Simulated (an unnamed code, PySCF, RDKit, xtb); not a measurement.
# SnGeNH: from the formula to a structure, part 2 of 2

Given the formula SnGeNH and nothing else, which arrangement of the atoms is the most stable in the gas at 298.15 K, and what are its properties?

xtb, the unnamed code and PySCF; isolated molecules. The steps go on from the part before.

### Step 12. Putting it together

Energies in kcal/mol from c774; G adds the thermal terms to the CCSD(T)/def2-TZVPP energy. The columns left of the relaxed level are at the tight-binding geometries.

```tsv
label	SMILES	spin	HF/STO-3G	r2SCAN-D4/def2-SVP	B3LYP-D3(BJ)/def2-SVP	HF/def2-TZVPP	MP2/def2-TZVPP	CCSD(T)/def2-TZVPP	G	share at equilibrium	T1
c774	[NH]1[Ge][Sn]1 ‡	singlet	0.0	0.0	0.0	0.0	0.0	0.0	0.0	100.0 %	0.019
c119	[Ge][N][SnH] ‡	singlet	9.4	15.8	14.6	12.0	11.8	14.0	9.8	< 0.1 %	0.020
c498b	[NH]1[Ge][Sn]1 ‡	triplet	22.4	16.4	18.7	4.6	23.9	22.1	20.2	< 0.1 %	0.023
```

‡ marks the bonded skeleton alone, with all bonds drawn single: no Lewis structure was assigned that passes a check against the bond lengths.

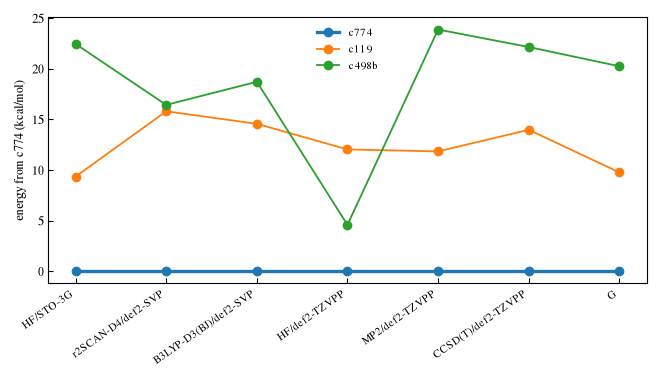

The finalists at each level, measured from c774.

Lowest found: c774, `[NH]1[Ge][Sn]1` ‡, a singlet of point group Cs. Bond lengths: Ge1–N2 1.837 Å, Ge1–Sn3 2.761 Å, N2–Sn3 2.101 Å, N2–H4 1.021 Å. Angles: Ge1–N2–Sn3 88.8°, N2–Ge1–Sn3 49.5°, Ge1–Sn3–N2 41.7°, Ge1–N2–H4 133.4°, Sn3–N2–H4 137.8°.

```xyz
4

Ge    1.1258    0.5971   -0.8799
N    -0.5390   -0.1696   -1.0014
Sn   -0.9821    0.5994    0.9025
H    -1.0044   -0.7266   -1.7188
```

‡ marks the bonded skeleton alone, with all bonds drawn single: no Lewis structure was assigned that passes a check against the bond lengths.

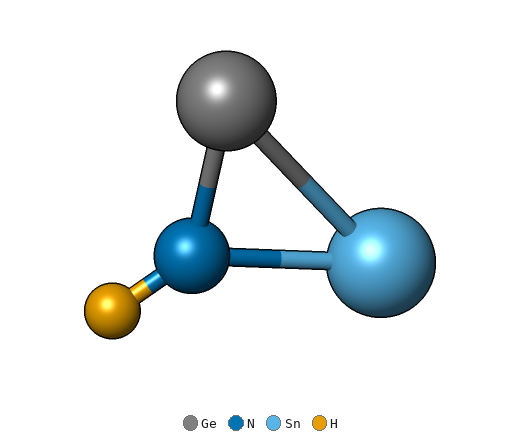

The lowest structure found, seen from a chosen angle (germanium grey, nitrogen blue, tin blue, hydrogen amber).

### Step 13. Density, orbitals and dipole (PBE0/def2-TZVPD)

input.yaml reads:

```yaml
crystal:
  periodic: [false, false, false]
  atoms:
    - {symbol: Ge, position_ang: [1.125840, 0.597114, -0.879938]}
    - {symbol: N, position_ang: [-0.539039, -0.169605, -1.001392]}
    - {symbol: Sn, position_ang: [-0.982103, 0.599403, 0.902529]}
    - {symbol: H, position_ang: [-1.004389, -0.726641, -1.718761]}
basis:
  gaussian:
    orbitals: def2-TZVPD
hamiltonian:
  xc: {name: PBE0}
output: {forces: true, orbitals: {seedname: orbitals}}
```

The run is started by

```console
$ dft run input.yaml --threads 1 --pin off --max-ram 2610MiB --events-out events.jsonl --progress --plain --runs-dir runs
```

What it wrote, shortened:

```text
Warning: RAYON_NUM_THREADS=1 ignored (pool sized by the plan → 1); use --threads N
Functional definition: PBE0
  name "PBE0"
[...]
1144 factors; their error is unknown
[...]
mean field -63847.92963622 eV, -2346.3681364499 hartree, gradient 2.3e-5 eV, S^2 0.000000; 0 other end points of the search recorded, 0 dependent functions left out
[...]
reference -63847.92966485 eV, -2346.3681375021 hartree; 31, 31 occupied and 125, 125 virtual orbitals, 1144 factors
Total energy: -63847.92966485 eV, -2346.3681375021 hartree
Atom 0 at     1.125840     0.597114    -0.879938 Å, force    -0.489832    -0.121357     0.172152 eV/Å
Atom 1 at    -0.539039    -0.169605    -1.001392 Å, force    -0.023823     0.105915     0.228019 eV/Å
Atom 2 at    -0.982103     0.599403     0.902529 Å, force     0.337981    -0.192009    -0.666668 eV/Å
Atom 3 at    -1.004389    -0.726641    -1.718761 Å, force     0.175674     0.207452     0.266497 eV/Å
Dipole moment:    -0.153170    -0.047259     0.034726 e Å
```

Run time: 8.1 s. Hardware: 1 thread of Arm Neoverse V1, shared host.

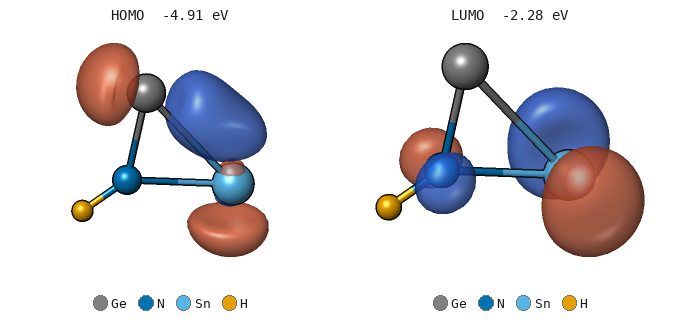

Frontier orbitals of this run, surfaces at ±0.2 Å^-3/2.

### Step 14. Frequencies after a tight-binding relaxation (GFN2-xTB)

start.xyz reads:

```xyz
4
c774
Ge     1.125840     0.597114    -0.879938
N     -0.539039    -0.169605    -1.001392
Sn    -0.982103     0.599403     0.902529
H     -1.004389    -0.726641    -1.718761
```

The run is started by

```console
$ xtb start.xyz --gfn 2 --ohess tight
```

What it wrote, shortened:

```text
* xtb version 6.7.1
[...]
          :  # basis functions                  25          :
[...]
          :  # electrons                        14          :
[...]
          :  Hamiltonian                  GFN2-xTB          :
[...]
          :  net charge                          0          :
          :  unpaired electrons                  0          :
[...]
   *** convergence criteria satisfied after 16 iterations ***
[...]
   *** GEOMETRY OPTIMIZATION CONVERGED AFTER 10 ITERATIONS ***
[...]
   *** convergence criteria satisfied after 3 iterations ***
[...]
         ::                     SUMMARY                     ::
         :::::::::::::::::::::::::::::::::::::::::::::::::::::
         :: total energy              -7.472174863028 Eh    ::
         :: gradient norm              0.000016590730 Eh/a0 ::
         :: HOMO-LUMO gap              1.413297194313 eV    ::
         ::.................................................::
         :: SCC energy                -7.503333882747 Eh    ::
         :: -> isotropic ES            0.009018191625 Eh    ::
         :: -> anisotropic ES          0.000522100875 Eh    ::
         :: -> anisotropic XC         -0.000997917820 Eh    ::
         :: -> dispersion             -0.002762078353 Eh    ::
         :: repulsion energy           0.031159019719 Eh    ::
         :: add. restraining           0.000000000000 Eh    ::
         :: total charge               0.000000000000 e     ::
         :::::::::::::::::::::::::::::::::::::::::::::::::::::
[...]
         7        2.0000           -0.3006570              -8.1813 (HOMO)
         8                         -0.2487192              -6.7680 (LUMO)
[...]
     #   Z          covCN         q      C6AA      α(0)
Molecule has the following symmetry elements: (sigma)
It seems to be the Cs point group
     1  32          1.768     0.172   252.815    33.231
     2   7          2.515    -0.386    30.024     8.137
     3  50          1.756     0.090   468.601    46.521
     4   1          0.860     0.124     1.594     1.977
[...]
          | TOTAL ENERGY               -7.472174863007 Eh   |
          | TOTAL ENTHALPY             -7.453080830255 Eh   |
          | TOTAL FREE ENERGY          -7.487317387816 Eh   |
          | GRADIENT NORM               0.000016651965 Eh/α |
[...]
```

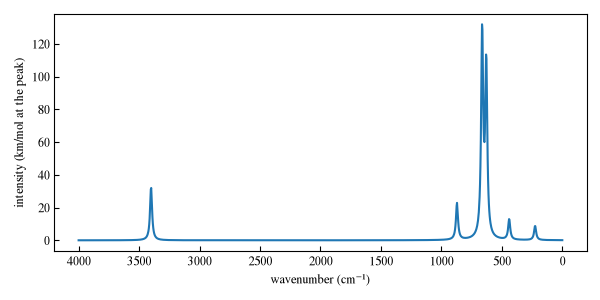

Harmonic infrared spectrum, unscaled, lines broadened by 10 cm⁻¹.

### Step 15. Electronic excitations (TD-CAM-B3LYP/def2-SVPD)

An in-house driver calls PySCF's response routines at TD-CAM-B3LYP/def2-SVPD; it has no typed input.

What it wrote:

```text
coarse grid: 23040 points
cycle   1  E = -2343.4182616135  dE = -2.053e+01  |g| = 2.815e+00  |ddm| = 1.040e+01
cycle   2  E = -2281.9002856081  dE =  6.152e+01  |g| = 8.503e+00  |ddm| = 2.478e+01
cycle   3  E = -2346.2454069094  dE = -6.435e+01  |g| = 8.990e-01  |ddm| = 2.465e+01
cycle   4  E = -2346.2949168723  dE = -4.951e-02  |g| = 7.515e-01  |ddm| = 2.692e+00
cycle   5  E = -2346.4067205293  dE = -1.118e-01  |g| = 2.308e-01  |ddm| = 7.502e-01
cycle   6  E = -2346.4227089176  dE = -1.599e-02  |g| = 2.075e-01  |ddm| = 5.662e-01
cycle   7  E = -2346.4315269328  dE = -8.818e-03  |g| = 6.975e-02  |ddm| = 2.427e-01
cycle   8  E = -2346.4332266155  dE = -1.700e-03  |g| = 7.905e-03  |ddm| = 1.126e-01
cycle   9  E = -2346.4332693434  dE = -4.273e-05  |g| = 3.619e-03  |ddm| = 3.228e-02
cycle  10  E = -2346.4332797089  dE = -1.037e-05  |g| = 9.369e-04  |ddm| = 1.522e-02
cycle  11  E = -2346.4332808999  dE = -1.191e-06  |g| = 2.294e-04  |ddm| = 5.356e-03
final grid: 43448 points
cycle  12  E = -2346.4332912288  dE = -5.547e-08  |g| = 1.802e-04  |ddm| = 1.235e-03
cycle  13  E = -2346.4332912246  dE =  4.227e-09  |g| = 3.050e-04  |ddm| = 5.637e-04
cycle  14  E = -2346.4332912469  dE = -2.228e-08  |g| = 3.704e-05  |ddm| = 2.783e-04
cycle  15  E = -2346.4332912482  dE = -1.283e-09  |g| = 1.898e-05  |ddm| = 1.134e-04
cycle  16  E = -2346.4332912487  dE = -4.952e-10  |g| = 1.043e-05  |ddm| = 9.305e-05
converged SCF energy = -2346.4332912487

Static polarisability (au): isotropic 95.801, principal 61.455 76.075 149.872

Singlet excitations
state   eV       nm        f      main configurations
  1   1.3009    953.1   0.00013   H->L 0.99
  2   1.8827    658.5   0.00000   H->L+1 0.99
  3   3.6413    340.5   0.03863   H->L+3 0.69, H->L+2 0.25
  4   3.9225    316.1   0.32229   H->L+2 0.60, H->L+3 0.25
  5   3.9746    311.9   0.00420   H-1->L 0.89, H-1->L+1 0.09
  6   4.5921    270.0   0.03930   H->L+4 0.94
  7   4.6629    265.9   0.03484   H-1->L+1 0.88, H-1->L 0.09
  8   5.1652    240.0   0.08378   H-2->L 0.49, H->L+5 0.34, H-1->L+2 0.09

Triplet excitations (Tamm-Dancoff, eV): 0.8845 1.4527 2.2376
```

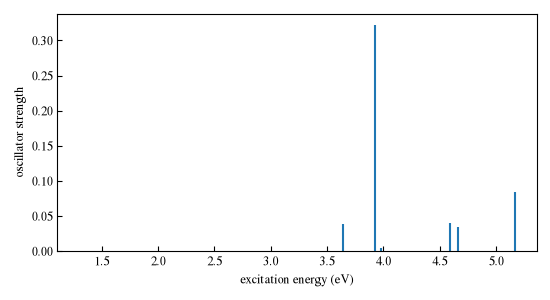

Vertical excitations as sticks.

The roots found:

```tsv
excited state	energy (eV)	strength
1	1.301	0.0001
2	1.883	0.0000
3	3.641	0.0386
4	3.922	0.3223
5	3.975	0.0042
6	4.592	0.0393
7	4.663	0.0348
8	5.165	0.0838
```

### Step 16. The cation at the same geometry (PBE0/def2-TZVPD)

input.yaml reads:

```yaml
basis:
  gaussian: {orbitals: def2-TZVPD}
crystal:
  periodic: [false, false, false]
  atoms:
    - {symbol: Ge, position_ang: [1.125840, 0.597114, -0.879938]}
    - {symbol: N, position_ang: [-0.539039, -0.169605, -1.001392]}
    - {symbol: Sn, position_ang: [-0.982103, 0.599403, 0.902529]}
    - {symbol: H, position_ang: [-1.004389, -0.726641, -1.718761]}
total_charge: 1
magnetization: {spin_polarized: true, initial_magnetization: 1}
hamiltonian: {xc: {name: PBE0}}
```

The run is started by

```console
$ dft run input.yaml --threads 1 --pin off --max-ram 2610MiB --events-out events.jsonl --progress --plain --runs-dir runs
```

What it wrote:

```text
Warning: RAYON_NUM_THREADS=1 ignored (pool sized by the plan → 1); use --threads N
[... 2 set-up lines as earlier in the session ...]
  parameter a = 0.25
  parameter kappa = 0.804
  parameter beta = 0.06672455060314922
  exchange = (1 - a)*pbe_x(kappa = kappa, mu = beta*pi^2/3) + a*exact_x
  correlation = pbe_c(beta = beta)
1144 factors; their error is unknown
mean field evaluation 1: about -63814.1158 eV, gradient 8.0e1 eV
mean field evaluation 2: about -63657.2923 eV, gradient 1.4e2 eV
mean field evaluation 4: about -63839.5766 eV, gradient 1.8e1 eV
mean field evaluation 8: about -63840.8453 eV, gradient 1.5e-1 eV
mean field evaluation 16: about -63841.1577 eV, gradient 2.8e-3 eV
mean field -63841.15770524 eV, -2346.1192725767 hartree, gradient 4.7e-5 eV, S^2 0.758064; 0 other end points of the search recorded, 0 dependent functions left out
reference -63841.15773620 eV, -2346.1192737144 hartree; 31, 30 occupied and 125, 126 virtual orbitals, 1144 factors
Total energy: -63841.15773620 eV, -2346.1192737144 hartree
```

Run time: 12 s. Hardware: 1 thread of Arm Neoverse V1, shared host; peak memory 0.45 GiB.

Difference from the parent: 6.77 eV.

### Step 17. The anion at the same geometry (PBE0/def2-TZVPD)

input.yaml reads:

```yaml
crystal:
  periodic: [false, false, false]
  atoms:
    - {symbol: Ge, position_ang: [1.125840, 0.597114, -0.879938]}
    - {symbol: N, position_ang: [-0.539039, -0.169605, -1.001392]}
    - {symbol: Sn, position_ang: [-0.982103, 0.599403, 0.902529]}
    - {symbol: H, position_ang: [-1.004389, -0.726641, -1.718761]}
basis:
  gaussian:
    orbitals: def2-TZVPD
total_charge: -1
magnetization:
  spin_polarized: true
  initial_magnetization: 1
hamiltonian:
  xc: {name: PBE0}
scf:
  lower_state_search: off
```

The run is started by

```console
$ dft run input.yaml --threads 1 --pin off --max-ram 2610MiB --events-out events.jsonl --progress --plain --runs-dir runs
```

What it wrote, shortened:

```text
Warning: RAYON_NUM_THREADS=1 ignored (pool sized by the plan → 1); use --threads N
[... 2 set-up lines as earlier in the session ...]
[...]
1144 factors; their error is unknown
[...]
mean field -63848.66667455 eV, -2346.3952221089 hartree, gradient 6.4e-6 eV, S^2 0.768119; 0 other end points of the search recorded, 0 dependent functions left out
reference -63848.66670116 eV, -2346.3952230869 hartree; 32, 31 occupied and 124, 125 virtual orbitals, 1144 factors
Total energy: -63848.66670116 eV, -2346.3952230869 hartree
Checks for a lower state left out: stability, starts, cluster_reference, orbital_swaps, neighbouring_geometries, increment
```

Run time: 9.6 s. Hardware: 1 thread of Arm Neoverse V1, shared host.

Parent less the species with the added electron: 0.74 eV.

### Step 18. The triplet at the same geometry (PBE0/def2-TZVPD)

input.yaml reads:

```yaml
basis:
  gaussian: {orbitals: def2-TZVPD}
crystal:
  periodic: [false, false, false]
  atoms:
    - {symbol: Ge, position_ang: [1.125840, 0.597114, -0.879938]}
    - {symbol: N, position_ang: [-0.539039, -0.169605, -1.001392]}
    - {symbol: Sn, position_ang: [-0.982103, 0.599403, 0.902529]}
    - {symbol: H, position_ang: [-1.004389, -0.726641, -1.718761]}
hamiltonian: {xc: {name: PBE0}}
magnetization: {spin_polarized: true, initial_magnetization: 2}
```

The run is started by

```console
$ dft run input.yaml --threads 1 --pin off --max-ram 2610MiB --events-out events.jsonl --progress --plain --runs-dir runs
```

What it wrote, shortened:

```text
Warning: RAYON_NUM_THREADS=1 ignored (pool sized by the plan → 1); use --threads N
[... 7 set-up lines as earlier in the session ...]
1144 factors; their error is unknown
mean field evaluation 1: about -63835.3699 eV, gradient 5.3e1 eV
mean field evaluation 2: about -63748.7063 eV, gradient 1.1e2 eV
mean field evaluation 4: about -63845.0598 eV, gradient 1.6e1 eV
mean field evaluation 8: about -63846.7129 eV, gradient 7.1e-1 eV
mean field evaluation 16: about -63847.0476 eV, gradient 3.2e-2 eV
mean field evaluation 32: about -63846.8806 eV, gradient 6.4e-1 eV
mean field -63847.04765039 eV, -2346.3357240684 hartree, gradient 3.1e-5 eV, S^2 2.014373; 2 other end points of the search recorded, 0 dependent functions left out
reference -63847.04768061 eV, -2346.3357251790 hartree; 32, 30 occupied and 124, 126 virtual orbitals, 1144 factors
Total energy: -63847.04768061 eV, -2346.3357251790 hartree
```

It took 18 s on 1 thread of Arm Neoverse V1, shared host; peak memory 0.46 GiB.

It lies 0.88 eV above the singlet.

### Step 19. Stability of the closed-shell solution (PBE0/def2-SVP)

job.py reads:

```python
from pyscf import gto, dft

mol = gto.M(
    atom='''
Ge       1.125840       0.597114      -0.879938
N       -0.539039      -0.169605      -1.001392
Sn      -0.982103       0.599403       0.902529
H       -1.004389      -0.726641      -1.718761
''',
    max_memory=1860,
    ecp={'Sn': 'def2-svp'},
    verbose=3,
    charge=0,
    basis='def2-svp',
    spin=0,
)

mf = dft.RKS(mol, xc='pbe0')
mf = mf.density_fit(auxbasis='def2-universal-jkfit')
mf.grids.level = 3
mf.max_cycle = 100
mf.kernel()
if not mf.converged:
    mf = mf.newton().run(mf.mo_coeff, mf.mo_occ)

e_final = mf.e_tot
print(f'total energy: {e_final:.8f} hartree')
mo_i, mo_e, stable_i, stable_e = mf.stability(internal=True, external=True, return_status=True)
print('stable: internal', stable_i, 'external', stable_e)
```

The run is started by

```console
$ OMP_NUM_THREADS=1 python job.py
```

What it wrote:

```text
converged SCF energy = -2346.0336349522
total energy: -2346.03363495 hartree
<class 'pyscf.df.df_jk.DFRKS'> wavefunction is stable in the internal stability analysis
<class 'pyscf.df.df_jk.DFRKS'> wavefunction is stable in the real -> complex stability analysis
<class 'pyscf.df.df_jk.DFRKS'> wavefunction is stable in the RHF/RKS -> UHF/UKS stability analysis
stable: internal True external True
```

### Step 20. Outcome

What follows sums up all 2 parts.

```
                                                        quantity                                                                               value
                                          lowest structure found                                                       [NH]1[Ge][Sn]1 ‡, singlet, Cs
                                                   next finalist                                   [Ge][N][SnH] ‡, singlet, 9.8 kcal/mol higher in G
                       share at equilibrium, among the finalists                                                                             100.0 %
                                                          funnel  30 starts, 13 minima at GFN2-xTB, 7 screening runs, 1 rescued, 3 relaxed, 3 ranked
harmonic wavenumbers, lowest and highest (B3LYP-D3(BJ)/def2-SVP)                                                                   198 and 3532 cm⁻¹
                             rotational constants, same geometry                                                       0.5527, 0.04849, 0.04458 cm⁻¹
                                 dipole moment (PBE0/def2-TZVPD)                                                                              0.79 D
                                   HOMO energy (PBE0/def2-TZVPD)                                                                            -4.91 eV
                                   LUMO energy (PBE0/def2-TZVPD)                                                                            -2.28 eV
                                 HOMO–LUMO gap (PBE0/def2-TZVPD)                                                                             2.63 eV
                      lowest excitation (TD-CAM-B3LYP/def2-SVPD)                                                                 1.30 eV (f = 0.000)
                    strongest of the states computed, same level                                                                 3.92 eV (f = 0.322)
             lowest triplet excitation, same level, Tamm-Dancoff                                                                             0.88 eV
                                      vertical ionisation energy                                                                             6.77 eV
                                      vertical electron affinity                                                                             0.74 eV
                                   vertical triplet less singlet                                                                            +0.88 eV
```

The search ends on `[NH]1[Ge][Sn]1` ‡. It came from a random start; the drawn patterns missed it. Among the finalists first place is clear (9.8 kcal/mol); structures outside the list aren't covered. HF/STO-3G, r2SCAN-D4/def2-SVP, B3LYP-D3(BJ)/def2-SVP, HF/def2-TZVPP and MP2/def2-TZVPP already put its bonding pattern lowest among the structures in one piece. Spin-orbit coupling, which matters for elements this heavy, is left out. Lowest found is not proven lowest: the search is finite, and each finalist counts with one conformer.

‡ marks the bonded skeleton alone, with all bonds drawn single: no Lewis structure was assigned that passes a check against the bond lengths.
